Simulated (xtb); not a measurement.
Property calculation of GeNH2F3

- system: GeNH2F3
- method: GFN2-xTB (xtb 6.7.1 later snapshot)

The geometry comes from this level: GFN2-xTB.

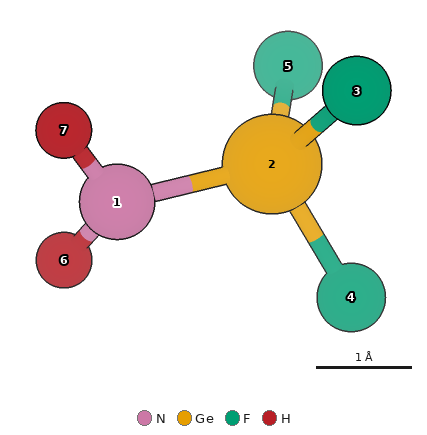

Fig. 1: The input geometry (ball-and-stick view, seen at a tilt; atoms are numbered from 1 in the order of the input). Sticks mark near contacts. Bond lengths as drawn: F–Ge 1.69 to 1.71 Å, Ge–N 1.77 Å and H–N 1.01 Å.

The input (geom.xyz)
```
7

N     -0.37086000     0.55350000     0.96331000
Ge     0.14233000    -0.39040000    -0.44700000
F      1.13246000    -1.68144000     0.01897000
F     -1.19959000    -1.02509000    -1.26070000
F      1.04500000     0.39126000    -1.67418000
H     -1.09913000     1.24029000     0.82445000
H      0.34978000     0.91187000     1.57514000
```

File input.inp
```
$cube
   step=0.4
$write
   density=true
$end
```

Hardware: 1 thread of Arm Neoverse V1, 24 GiB of memory available, shared host.

Launched with:
```bash
xtb --sp --gfn2 -I input.inp -- geom.xyz | tee geom.out
```

Output
```
* xtb version 6.7.1
   ID    Z sym.   atoms
    1    7 N      1
    2   32 Ge     2
    3    9 F      3-5
    4    1 H      6, 7

           -------------------------------------------------
          |                Calculation Setup                |
           -------------------------------------------------

          program call               : xtb --sp --gfn2 -I input.inp -- geom.xyz
          coordinate file            : geom.xyz
          omp threads                :                     1

           -------------------------------------------------
          |                 G F N 2 - x T B                 |
           -------------------------------------------------

      * Hamiltonian:
        H0-scaling (s, p, d)           1.850000    2.230000    2.230000
        zeta-weighting                 0.500000
      * Dispersion:
        s8                             2.700000
        a1                             0.520000
        a2                             5.000000
        s9                             5.000000
      * Repulsion:
        kExp                           1.500000    1.000000
        rExp                           1.000000
      * Coulomb:
        alpha                          2.000000
        third order                    shell-resolved
        anisotropic                    true
        a3                             3.000000
        a5                             4.000000
        cn-shift                       1.200000
        cn-exp                         4.000000
        max-rad                        5.000000

          ...................................................
          :                      SETUP                      :
          :.................................................:
          :  # basis functions                  28          :
          :  # atomic orbitals                  27          :
          :  # shells                           13          :
          :  # electrons                        32          :
          :  max. iterations                   250          :
          :  Hamiltonian                  GFN2-xTB          :
          :  restarted?                      false          :
          :  GBSA solvation                  false          :
          :  PC potential                    false          :
          :  electronic temp.          300.0000000     K    :
          :  accuracy                    1.0000000          :
          :  -> integral cutoff          0.2500000E+02      :
          :  -> integral neglect         0.1000000E-07      :
          :  -> SCF convergence          0.1000000E-05 Eh   :
          :  -> wf. convergence          0.1000000E-03 e    :
          :  Broyden damping             0.4000000          :
          :  net charge                          0          :
          :  unpaired electrons                  0          :
          ...................................................

 iter      E             dE          RMSdq      gap      omega  full diag
   1    -19.1017235 -0.191017E+02  0.126E+01    5.69       0.0  T
   2    -19.0464694  0.552541E-01  0.116E+01   11.24       1.0  T
   3    -20.2494488 -0.120298E+01  0.325E+00    7.47       1.0  T
   4    -20.2334170  0.160318E-01  0.187E+00    7.34       1.0  T
   5    -20.2452350 -0.118180E-01  0.971E-01    6.84       1.0  T
   6    -20.2513992 -0.616422E-02  0.130E-01    7.05       1.0  T
   7    -20.2515122 -0.112979E-03  0.495E-02    7.03       1.0  T
   8    -20.2515126 -0.424840E-06  0.181E-02    7.03       2.1  T
   9    -20.2515133 -0.745724E-06  0.691E-03    7.03       5.5  T
  10    -20.2515134 -0.250485E-07  0.152E-03    7.03      24.9  T
  11    -20.2515134 -0.415244E-08  0.553E-04    7.03      68.4  T
  12    -20.2515134 -0.701107E-09  0.181E-04    7.03     209.2  T

   *** convergence criteria satisfied after 12 iterations ***

         #    Occupation            Energy/Eh            Energy/eV
      -------------------------------------------------------------
         1        2.0000           -0.8479791             -23.0747
       ...           ...                  ...                  ...
        10        2.0000           -0.5281027             -14.3704
        11        2.0000           -0.5276260             -14.3574
        12        2.0000           -0.5188817             -14.1195
        13        2.0000           -0.5187676             -14.1164
        14        2.0000           -0.5171888             -14.0734
        15        2.0000           -0.5168419             -14.0640
        16        2.0000           -0.4661014             -12.6833 (HOMO)
        17                         -0.2078658              -5.6563 (LUMO)
        18                         -0.0767876              -2.0895
        19                         -0.0744733              -2.0265
        20                         -0.0235617              -0.6411
        21                          0.0387398               1.0542
       ...                                ...                  ...
        27                          0.8866516              24.1270
      -------------------------------------------------------------
                  HL-Gap            0.2582356 Eh            7.0269 eV
             Fermi-level           -0.3369836 Eh           -9.1698 eV

 SCC (total)                   0 d,  0 h,  0 min,  0.004 sec
 SCC setup                      ...        0 min,  0.000 sec (  1.411%)
 Dispersion                     ...        0 min,  0.000 sec (  0.574%)
 classical contributions        ...        0 min,  0.000 sec (  0.124%)
 integral evaluation            ...        0 min,  0.001 sec ( 13.946%)
 iterations                     ...        0 min,  0.002 sec ( 59.756%)
 molecular gradient             ...        0 min,  0.001 sec ( 22.654%)
 printout                       ...        0 min,  0.000 sec (  1.266%)

         :::::::::::::::::::::::::::::::::::::::::::::::::::::
         ::                     SUMMARY                     ::
         :::::::::::::::::::::::::::::::::::::::::::::::::::::
         :: total energy             -20.190066019403 Eh    ::
         :: gradient norm              0.000623254211 Eh/a0 ::
         :: HOMO-LUMO gap              7.026948273919 eV    ::
         ::.................................................::
         :: SCC energy               -20.251512175128 Eh    ::
         :: -> isotropic ES            0.025532623715 Eh    ::
         :: -> anisotropic ES         -0.001721737397 Eh    ::
         :: -> anisotropic XC         -0.001207623683 Eh    ::
         :: -> dispersion             -0.003222339667 Eh    ::
         :: repulsion energy           0.061446155724 Eh    ::
         :: add. restraining           0.000000000000 Eh    ::
         :: total charge               0.000000000000 e     ::
         :::::::::::::::::::::::::::::::::::::::::::::::::::::

           -------------------------------------------------
          |                Property Printout                |
           -------------------------------------------------

    * Orbital Energies and Occupations

         #    Occupation            Energy/Eh            Energy/eV
      -------------------------------------------------------------
         1        2.0000           -0.8479791             -23.0747
       ...           ...                  ...                  ...
         4        2.0000           -0.6820390             -18.5592
         5        2.0000           -0.6346958             -17.2710
         6        2.0000           -0.5795098             -15.7693
         7        2.0000           -0.5549432             -15.1008
         8        2.0000           -0.5480013             -14.9119
         9        2.0000           -0.5451090             -14.8332
        10        2.0000           -0.5281027             -14.3704
        11        2.0000           -0.5276260             -14.3574
        12        2.0000           -0.5188817             -14.1195
        13        2.0000           -0.5187676             -14.1164
        14        2.0000           -0.5171888             -14.0734
        15        2.0000           -0.5168419             -14.0640
        16        2.0000           -0.4661014             -12.6833 (HOMO)
        17                         -0.2078658              -5.6563 (LUMO)
        18                         -0.0767876              -2.0895
        19                         -0.0744733              -2.0265
        20                         -0.0235617              -0.6411
        21                          0.0387398               1.0542
        22                          0.0901056               2.4519
        23                          0.0960721               2.6143
        24                          0.1547420               4.2107
        25                          0.7437541              20.2386
        26                          0.8291817              22.5632
        27                          0.8866516              24.1270
      -------------------------------------------------------------
                  HL-Gap            0.2582356 Eh            7.0269 eV
             Fermi-level           -0.3369836 Eh           -9.1698 eV

     #   Z          covCN         q      C6AA      α(0)
     1   7          2.555    -0.306    27.895     7.844
     2  32          2.988     0.496   205.913    27.863
     3   9          0.717    -0.207    11.314     3.972
     4   9          0.717    -0.207    11.322     3.973
     5   9          0.717    -0.218    11.432     3.993
     6   1          0.861     0.221     1.005     1.570
     7   1          0.861     0.220     1.007     1.572

 Mol. C6AA /au·bohr⁶  :        968.012832
 Mol. C8AA /au·bohr⁸  :      43131.803196
 Mol. α(0) /au        :         50.787095

Wiberg/Mayer (AO) data.
largest (>0.10) Wiberg bond orders for each atom

 ---------------------------------------------------------------------------
     #   Z sym  total        # sym  WBO       # sym  WBO       # sym  WBO
 ---------------------------------------------------------------------------
     1   7      3.248 --     2      1.147     7      0.918     6      0.918
                             5      0.101
     2  32      4.472 --     1      1.147     3      1.101     4      1.101
                             5      1.067
     3   9      1.301 --     2      1.101
     4   9      1.300 --     2      1.101
     5   9      1.285 --     2      1.067     1      0.101
     6   1      0.951 --     1      0.918
     7   1      0.951 --     1      0.918
 ---------------------------------------------------------------------------

Topologies differ in total number of bonds
Writing topology from bond orders to xtbtopo.mol

molecular dipole:
                 x           y           z       tot (Debye)
 q only:       -0.368       1.109       1.201
   full:       -0.293       1.296       1.137       4.445
molecular quadrupole (traceless):
                xx          xy          yy          xz          yz          zz
 q only:       -0.573      -0.784       0.548       0.332       1.861       0.025
  q+dip:       -0.738      -1.088       1.095       0.797       2.650      -0.356
   full:       -0.644      -1.109       1.364       1.172       2.714      -0.720

 cube_pthr     :   0.050
 cube_step     :   0.400
 cube_boundoffset     :   3.000
 non-zero P (%):  54.187   nmat:     220
 Grid Boundaries (x y z) :
   5.1400392470876639        5.3438084151054852        5.9765832079346399
  -5.2668965618334340       -6.1774610949817941       -6.1637416833170491
 Total # of points       24273
 writing density.cub
 N    (numint) : 26.926
cpu  time for cube

           -------------------------------------------------
          | TOTAL ENERGY              -20.190066019403 Eh   |
          | GRADIENT NORM               0.000623254211 Eh/α |
          | HOMO-LUMO GAP               7.026948273919 eV   |
           -------------------------------------------------

------------------------------------------------------------------------
------------------------------------------------------------------------
 total:
 *  cpu-time:     0 d,  0 h,  0 min,  0.278 sec
 * ratio c/w:     1.000 speedup
 SCF:
 *  cpu-time:     0 d,  0 h,  0 min,  0.004 sec
 * ratio c/w:     1.000 speedup
```

Standard error
```
normal termination of xtb
```

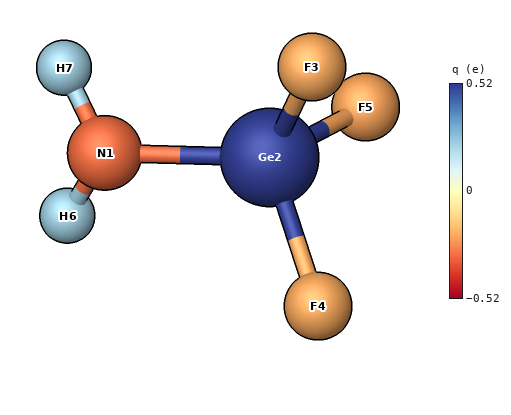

Fig. 2: Mulliken charges, as the colour of each atom (ball-and-stick view, seen at a tilt; atoms are numbered from 1 in the order of the input). By element: N −0.31, Ge +0.50, F −0.22 to −0.21 and H +0.22 e.

Key numbers

```csv
quantity,value
outcome,converged
electrons treated,32
total energy,−20.190066 hartree
dispersion energy,−0.003222 hartree
basis functions,28
HOMO,−12.68 eV
LUMO,−5.66 eV
dipole moment,4.44 D
peak memory,0.078 GiB
```
